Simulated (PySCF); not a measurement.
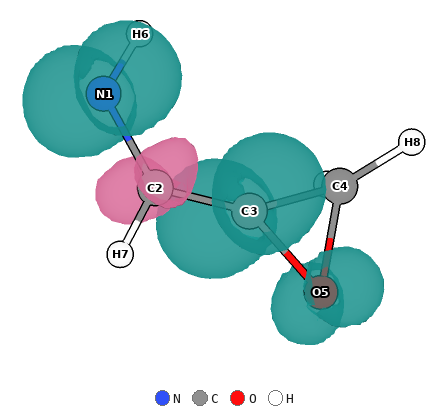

Figure. C3H4NO (doublet). Isosurfaces of the spin density (α minus β) at +0.04 (teal) and −0.04 e/Å³ (pink), seen at a tilt.

Geometry: GFN2-xTB.

Level of theory: PySCF 2.14.0, density-fitted response routines, UKS B3LYP, pcH-1 on C H N O, non-relativistic, mean-field spin-orbit, GIAO.

```yaml
atoms:
  - { symbol: N, position_ang: [1.9722, 0.7269, -0.1605] }
  - { symbol: C, position_ang: [1.2052, -0.2854, -0.4262] }
  - { symbol: C, position_ang: [-0.1342, -0.3943, -0.1459] }
  - { symbol: C, position_ang: [-1.4000, 0.0574, 0.3666] }
  - { symbol: O, position_ang: [-1.1765, -1.2209, -0.2619] }
  - { symbol: H, position_ang: [1.4876, 1.4944, 0.3031] }
  - { symbol: H, position_ang: [1.6753, -1.1292, -0.9212] }
  - { symbol: H, position_ang: [-2.0080, 0.7461, -0.2082] }
  - { symbol: H, position_ang: [-1.6081, 0.0110, 1.4290] }
```

> Which atoms carry the spin?

The unpaired spin (1 electron) lies mostly on N1 (about 0.4), C3 (about 0.4) and O5 (about 0.2), in electrons by Hirshfeld's partition.

Timing: the PySCF run behind this (9 atoms in its input) took 13 s on one thread of Arm Neoverse V2, with a peak memory of 0.57 GiB. The host was shared, so the time is rough.
